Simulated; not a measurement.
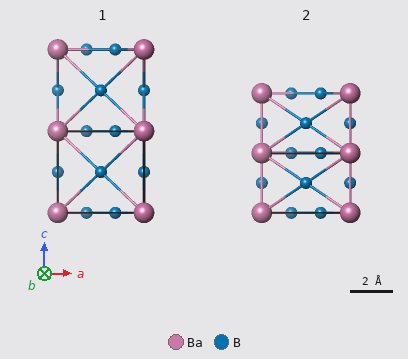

Two geometries of solid BaB₅ (a generated structure, set up in P6/mmm) (coarse preliminary run), drawn at one scale. One is the start of a relaxation, the other its converged end. A ball-and-stick model of the cell of the calculation, repeated 1 × 1 × 2 with one cell outlined, seen along the b axis.

The calculation used DFT PBE, scalar-relativistic, plane waves, PAW. Settings: plane-wave cutoff 420 eV; k-point mesh 6 × 6 × 4; occupations gaussian; smearing width 0.1 eV; no spin polarisation; cell and atoms relaxed; force threshold 0.04 eV/Å; at most 70 steps.

> Which geometry has the lower energy?

Structure 2 is the relaxed one. No atom moves by more than 0.005 Å relative to the cell. The drawn cell changes as follows: a = b 4.851 → 4.973 Å (+2.5 %), c 3.982 → 2.912 Å (−26.9 %); the volume changes by −23.1 %. Among the contacts that change: Ba–Ba 3.982 → 2.912 Å, B–B 2.434 → 2.045 Å, B–Ba 3.138 → 2.882 Å, B–Ba 2.801 → 2.871 Å. Among the angles between lasting bonds that change: Ba–B–Ba 101.2° → 119.3°, Ba–B–Ba 78.8° → 60.7°. The space group stays P6/mmm (No. 191). Over 9 accepted moves (10 points after the start) the energy falls by 588 meV per atom. All forces vanish by symmetry, so only the cell relaxes. The pressure goes from −15.42 to −0.05 GPa. At 1 point the geometry stayed and the basis and grid were re-selected for the new cell (energy shift of 0.4 meV per atom at most each time). The run took 42 s on 1 thread of Intel(R) Xeon(R) Platinum 8259CL CPU @ 2.50GHz (Skylake/Cascade Lake), with other jobs on the host, peak memory 0.42 GiB.

Limits of the set-up: the k-point mesh is coarse for a cell with partly filled bands.
